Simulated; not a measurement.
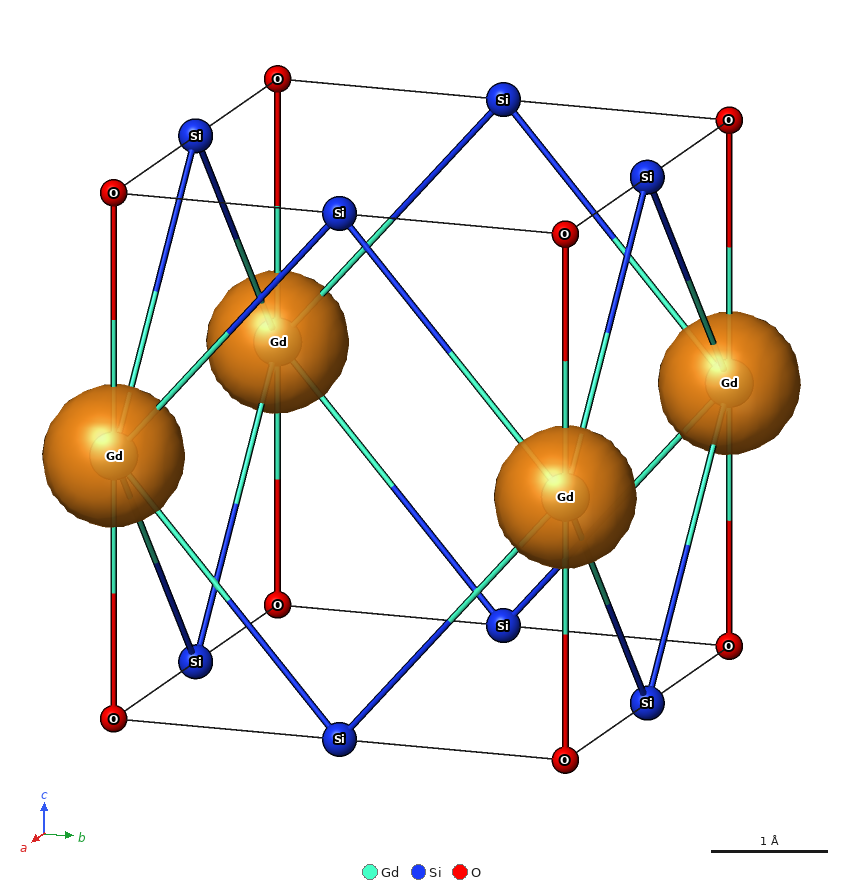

GdSi$_{2}$O. Isosurfaces of the spin density at +2 (orange) and −2 e/Å³ (purple), seen slightly off an axis. Sticks mark near contacts.

Space group P4/mmm; a structure generated by program, which may or may not match a known phase; spin-polarised.

Computed with an electronic-structure code, DFT PBE, scalar-relativistic, plane waves, PAW.

In a PAW calculation such maps are meaningful between the atoms, not at the nuclei.

```yaml
crystal:
  lattice:
    - [4.15611, 0.00000, 0.00000]
    - [0.00000, 4.15611, 0.00000]
    - [0.00000, 0.00000, 4.70104]
  atoms:
    - { symbol: Gd, position: [0.00000, 0.00000, 0.50000] }
    - { symbol: Si, position: [0.50000, 0.00000, 0.00000] }
    - { symbol: Si, position: [0.00000, 0.50000, 0.00000] }
    - { symbol: O, position: [0.00000, 0.00000, 0.00000] }
```

Question: Which atoms carry the moments, and with what signs?

Answer: The largest spin moments sit on Gd: +6.8 μB in one cell of 4 atoms: parallel main moments, as the calculation's own cell holds one site of this kind. The cell of the calculation (4 atoms) carries 6.9 μB of net spin moment. Only one sign reaches the isovalue.

The PBE cell relaxation behind this (4 atoms in its input) needed 5.1 min of wall time on one thread of AMD EPYC (Zen 3), with a peak memory of 0.78 GiB. Command: `dft run input.yaml --threads 1 --pin off --max-ram 2560MiB --backend cpu --events-out ev --progress --plain --runs-dir out`. The host was shared, and the program was a development build.
